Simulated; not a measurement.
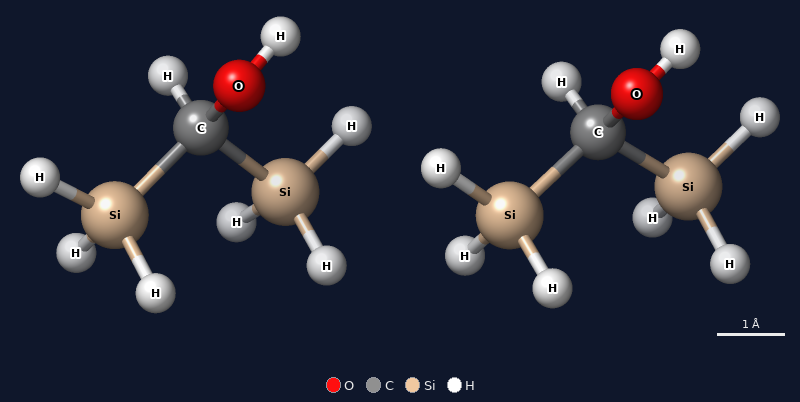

Two geometries of CH8OSi2 (coarse preliminary run), drawn at one scale. One is the start of a relaxation, the other its converged end. The picture is a ball-and-stick view, seen at a tilt.

The calculation used an electronic-structure code, RKS PBE-D4/def2-SVP. Set-up: force threshold 0.03 eV/Å; at most 200 steps.

Q: Which geometry has the lower energy?

A: The right one is the relaxed one. The start comes from a force field. The largest move after the best rigid fit is that of an H atom, 0.30 Å. By element the largest moves are H 0.30 Å, Si 0.15 Å, O 0.14 Å, C 0.12 Å. Near-neighbour distances that change, for instance: H–Si 1.437 → 1.503 Å, H–O 1.029 → 0.976 Å, H–Si 1.548 → 1.503 Å, H–Si 1.467 → 1.510 Å. Bond angles that change, for instance: Si–C–Si 102.5° → 112.9°, O–C–Si 114.9° → 106.5°, C–Si–H 107.2° → 112.1°. Over 6 accepted moves (7 points after the start) the energy falls by 8.53 kcal/mol. The largest force component goes from 1.9 to 0.024 eV/Å. The line search rejected the trial step at point 6 of the run, counted from 0. The run took 7 s on 4 threads of Intel Xeon Platinum 8488C, with other jobs on the host.
